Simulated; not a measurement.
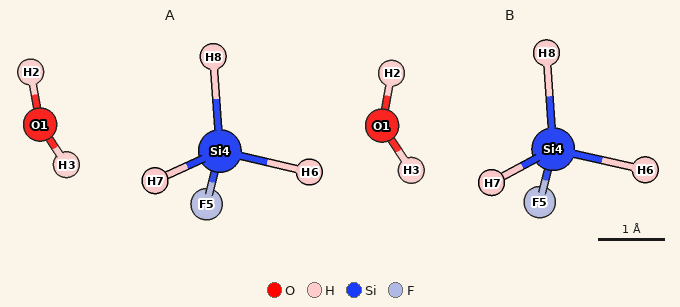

Two geometries of SiH5OF, drawn at one scale. One is the start of a relaxation, the other its converged end. Style: ball-and-stick. Shown from a free direction.

Method: RKS PBE0-D4/def2-TZVP. Set-up: force threshold 0.005 eV/Å; at most 200 steps.

Question: Which geometry has the lower energy?

Answer: Structure A is the relaxed one. Over 10 accepted moves (11 points after the start) the energy falls by 1.86 kcal/mol. The largest force component goes from 0.98 to 0.0034 eV/Å. The line search rejected the trial step at point 2 of the run. H2 moves most after the best rigid fit: 0.32 Å. Largest moves by element: H 0.32 Å, F 0.15 Å, Si 0.11 Å, O 0.06 Å. Near-neighbour distances that change, for instance: Si4–F5 1.658 → 1.611 Å, Si4–H6 1.505 → 1.485 Å, Si4–H7 1.495 → 1.477 Å, O1–H2 0.976 → 0.960 Å. Among the angles between lasting bonds that change: H2–O1–H3 102.1° → 105.3°. The run took 11 s on 4 threads of Arm Neoverse V2, with other jobs on the host.
